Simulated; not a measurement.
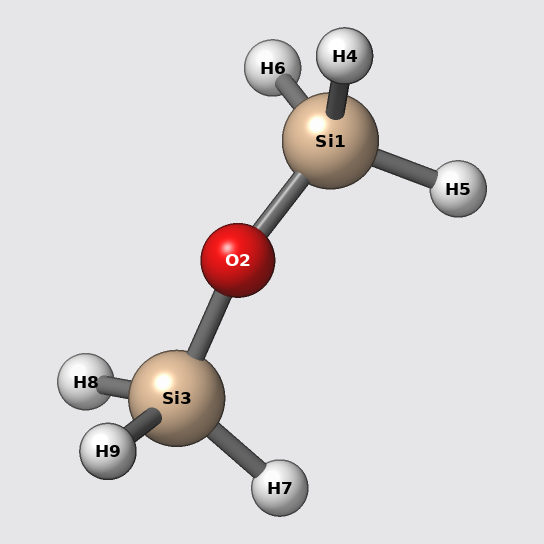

The computed structure is the end point of a PBE0-D4/def2-TZVP optimisation.

How are the neighbours of atom 1 arranged?

Si1 has 4 neighbours (O2 at 1.63, H4 at 1.48, H5 at 1.49, H6 at 1.49 Å); the arrangement is tetrahedral.

How are the neighbours of atom 2 arranged?

O2 has 2 neighbours (Si1 at 1.63, Si3 at 1.63 Å); the arrangement is bent.

The PBE0-D4/def2-TZVP relaxation behind this (9 atoms in its input) took 33 s on 4 threads of Arm Neoverse V1. The host was shared, so the time is rough. The program was a development build.
